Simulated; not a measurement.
## Two runs on TlSnF3

System: TlSnF3 (Pm-3m, 5 atoms in the cell).
Method of run A: DFT r2SCAN, scalar-relativistic, plane waves, PAW, no spin polarisation.

The structure was made by a generator, so it may or may not be a known phase. Text and figures count atoms from 1; the logs count them from 0 in places.

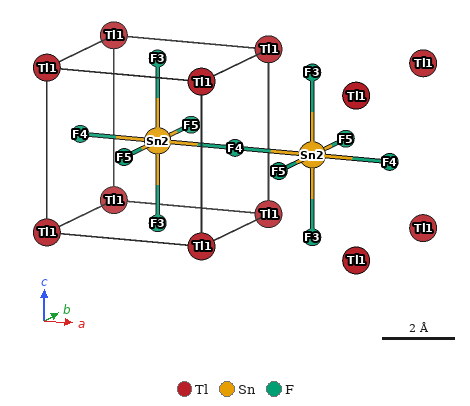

Fig. 1: The structure (ball-and-stick view of the cell of the calculation, repeated 2 × 1 × 1, seen slightly off an axis; atoms are numbered from 1 in the order of the input).

### Input file, run A
```yaml
crystal:
  lattice:
    - [4.7338893677, 0.0, 0.0]
    - [0.0, 4.7338893677, 0.0]
    - [0.0, 0.0, 4.7338893677]
  atoms:
    - { symbol: Tl, position: [0.0, 0.0, 0.0] }
    - { symbol: Sn, position: [0.5, 0.5, 0.5] }
    - { symbol: F, position: [0.5, 0.5, 0.0] }
    - { symbol: F, position: [0.0, 0.5, 0.5] }
    - { symbol: F, position: [0.5, 0.0, 0.5] }
basis:
  ecutwfc: 500
kpoints:
  mp_grid: { grid: [6, 6, 6] }
  band_path: { path: [VBM, CBM], npoints: 2 }
hamiltonian:
  xc: r2scan
scf:
  occupations: { method: gaussian, width: 0.02 }
output:
  forces: false
  stress: false
  eigenvalues: true
checkpoint:
  read: start.run
  write: ck
  compress: false
  write_wavefunctions: false
  write_every: 100000
```

Launched with:
```bash
dft run input.yaml --threads 1 --pin off --max-ram 2048MiB --backend cpu --events-out ev --progress --plain --runs-dir out
```

Hardware: 1 thread of Intel Xeon (Granite Rapids), 64 GiB of memory available, shared host.

### Output, shortened to warnings, some set-up lines, iterations and results (run A)
```
Basis set: ecut = 500 eV, 2721 PW (Γ), exchange–correlation on 144×144×144 points (64 copies of the dense FFT grid, shifted against one another)
Symmetry: 48 space group operations
k-points: 20 of 216
Initial density: read from a saved state, or passed on in memory by an earlier SCF of this step, an earlier step, the calling program or the single point that the run made first
[...]
SCF iter   1: F=—  HF=-19928.106742 eV  |F-HF|=—  |Δ(HF+E_count)|=         —  Δρ=2.42e-6  dr2=6.15e-9  dr2_τ=2.81e-10  ethr=2.78e-8  ⟨swp⟩=4.2  Hψ=4432  notcnv=0
SCF iter   2: F=-19928.106742 eV  HF=-19928.106742 eV  |F-HF|=7.75e-10  |Δ(HF+E_count)|=   1.22e-7  Δρ=1.23e-6  dr2=9.50e-10  dr2_τ=2.08e-10  ethr=1.28e-11  ⟨swp⟩=5.5  …
SCF 1 converged in 2 iterations: F = -19928.106742 eV  dr2 = 9.50e-10
NSCF: frozen V_eff on 20 k-points
NSCF: frozen V_eff on 20 k-points
NSCF: frozen V_eff on 20 k-points
NSCF: frozen V_eff on 14 k-points
NSCF: frozen V_eff on 12 k-points
NSCF: frozen V_eff on 8 k-points
NSCF: frozen V_eff on 8 k-points
NSCF: frozen V_eff on 8 k-points
NSCF: frozen V_eff on 3 k-points
NSCF: frozen V_eff on 3 k-points
SCF converged after 2 iterations
Free energy (F): -19928.106742 eV
Harris-Foulkes:  -19928.106742 eV  (|F-HF|=7.75e-10)
Internal energy: -19928.106742 eV  (E = F + TS)
E sigma→0 (E₀):  -19928.106742 eV
Fermi energy:    6.741525 eV
--- Per-component energies (eV) ---
  E_band       = -329.911960
  E_kinetic    = 1137.166105
  E_local      = -4039.244083  (includes V_loc(G=0)·N_el)
  E_nonlocal   = 502.193873
  E_hartree    = 1736.043688
  E_xc         = -832.537792
  E_vxc        = -611.339806  (∫ρ·V_xc dr)
  E_paw        = -14950.029585  (= ΣΔE_a)
  E_vpaw       = -835.754373  (= ΣTr[D̂ρ^β])
  E_aug_tail   = 0.003296  (compensation charges beyond the density's cutoff)
  E_vtau       = 44.976745  (kinetic-family band-sum trace: ∫τ·v_τ [+ j·A + Jᵃ·Aᵃ] dr)
  E_ewald      = -3483.383151
  E_core_change = 1.680906  (= ΣΔE_core)
  E_smearing   = -0.000000  (= −TS)
  E_closure    = -0.000000  (closes the sum)
  Σ components = -19928.106742   (vs F -19928.106742, Δ=0.00e0)
```

For run B the input was changed thus:
```diff
-  ecutwfc: 500
+  ecutwfc: 420
-  xc: r2scan
+  xc: pbe
```

Predict how the results change.

The total energies belong to different methods, so their difference says nothing on which is more stable or more accurate. The gap on the mesh goes from 0.86 to 0.76 eV. The functional changes from r2SCAN to PBE. The plane waves at Γ go from 2721 to 2103. On the same kind of shared host run B took about 0.5 times as long.

### Output, shortened to warnings, some set-up lines, iterations and results (run B)
```
Warning: checkpoint.read: basis.xc_grid differs: saved 2, current 1 (points along each axis for each point of the dense box; where the key is left out runs that use forces, runs that use the stress, dielectric runs by a finite field, finite-displacement phonons, runs of phonons.displacement_patterns under a GGA or a meta-GGA, phonons by method: dfpt, dielectric runs by the response, runs on …
Basis set: ecut = 420 eV, 2103 PW (Γ)
Symmetry: 48 space group operations
k-points: 20 of 216
Initial density: read from a saved state, or passed on in memory by an earlier SCF of this step, an earlier step, the calling program or the single point that the run made first
[...]
SCF iter   1: F=—  HF=-19895.127141 eV  |F-HF|=—  |Δ(HF+E_count)|=         —  Δρ=6.74e-6  dr2=3.76e-8  ethr=3.38e-8  ⟨swp⟩=4.2  Hψ=4385  notcnv=0
SCF iter   2: F=-19895.127141 eV  HF=-19895.127141 eV  |F-HF|=5.39e-8  |Δ(HF+E_count)|=   9.28e-8  Δρ=3.78e-6  dr2=1.28e-8  ethr=7.84e-11  ⟨swp⟩=5.2  Hψ=1920  notcnv=0
SCF 1 converged in 2 iterations: F = -19895.127141 eV  dr2 = 1.28e-8
NSCF: frozen V_eff on 20 k-points
NSCF: frozen V_eff on 20 k-points
NSCF: frozen V_eff on 20 k-points
NSCF: frozen V_eff on 13 k-points
NSCF: frozen V_eff on 11 k-points
NSCF: frozen V_eff on 8 k-points
NSCF: frozen V_eff on 8 k-points
NSCF: frozen V_eff on 8 k-points
NSCF: frozen V_eff on 3 k-points
NSCF: frozen V_eff on 3 k-points
SCF converged after 2 iterations
Free energy (F): -19895.127141 eV
Harris-Foulkes:  -19895.127141 eV  (|F-HF|=5.39e-8)
Internal energy: -19895.127141 eV  (E = F + TS)
E sigma→0 (E₀):  -19895.127141 eV
Fermi energy:    6.803064 eV
--- Per-component energies (eV) ---
  E_band       = -293.151884
  E_kinetic    = 1132.229090
  E_local      = -4030.225868  (includes V_loc(G=0)·N_el)
  E_nonlocal   = 504.497737
  E_hartree    = 1728.877732
  E_xc         = -853.891276
  E_vxc        = -545.107454  (∫ρ·V_xc dr)
  E_paw        = -14893.237531  (= ΣΔE_a)
  E_vpaw       = -812.304662  (= ΣTr[D̂ρ^β])
  E_aug_tail   = 0.006126  (compensation charges beyond the density's cutoff)
  E_ewald      = -3483.383151
  E_smearing   = -0.000000  (= −TS)
  E_closure    = -0.000000  (closes the sum)
  Σ components = -19895.127141   (vs F -19895.127141, Δ=0.00e0)
```

### The two runs side by side

| quantity | run A | run B |
| --- | --- | --- |
| outcome | converged | converged |
| free energy per atom (eV) | −3985.6213 | −3979.0254 |
| gap on the mesh (eV) | 0.86 | 0.76 |
| irreducible k-points | 20 | 20 |
| plane waves at Γ | 2721 | 2103 |
| wall time (shared host) | 7.9 s | 3.9 s |

For both runs: Spin–orbit coupling is left out, which matters for Tl.
